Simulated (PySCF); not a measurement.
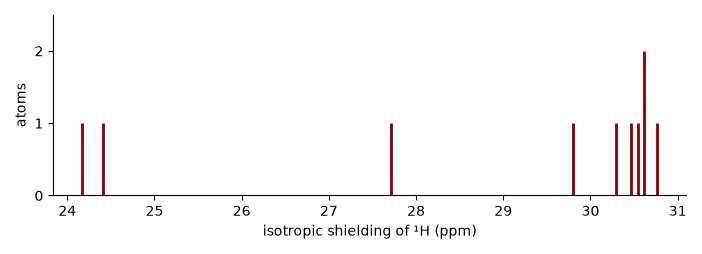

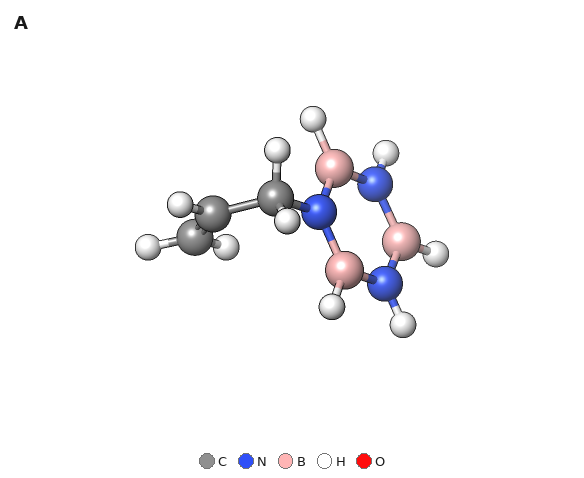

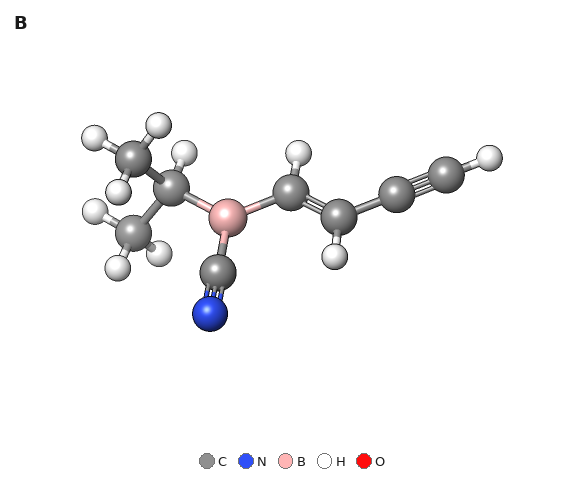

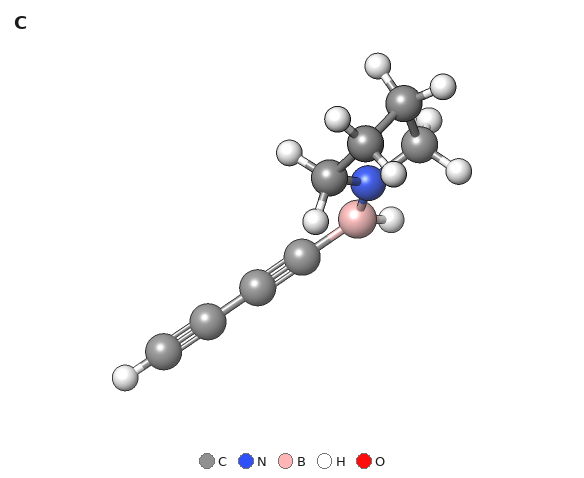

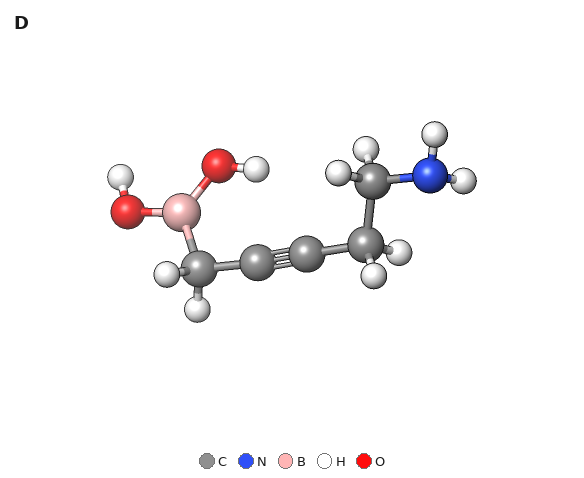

The sticks are computed shieldings of one of the molecules, for one fixed geometry (GFN2-xTB) with near-equal lines merged to their mean. Low shielding means a high chemical shift. Method: GIAO PBE0/pcSseg-1 NMR shielding, non-relativistic, gas phase (PySCF 2.14.0).

Which molecule gives this pattern?

Answer. B, `C#C/C=C/B(C#N)C(C)C`. Its 10 H atoms give lines at 24.17, 24.40, 27.72, 29.80, 30.29, 30.47, 30.55, 30.61 (2 atoms), 30.77 ppm.

The geometry is semi-empirical. Around B such bond lengths and angles can be off by a tenth of an ångström or more and by several degrees, and values that hang on the shape move with them.

Run times: 4 timed runs behind this (PBE0/pcSseg-1 NMR shielding; inputs of 19 to 20 atoms) took 89 s to 2.1 min of wall time each, on one thread of Intel Xeon at 2.5 GHz. The hosts were shared, so the times are rough.
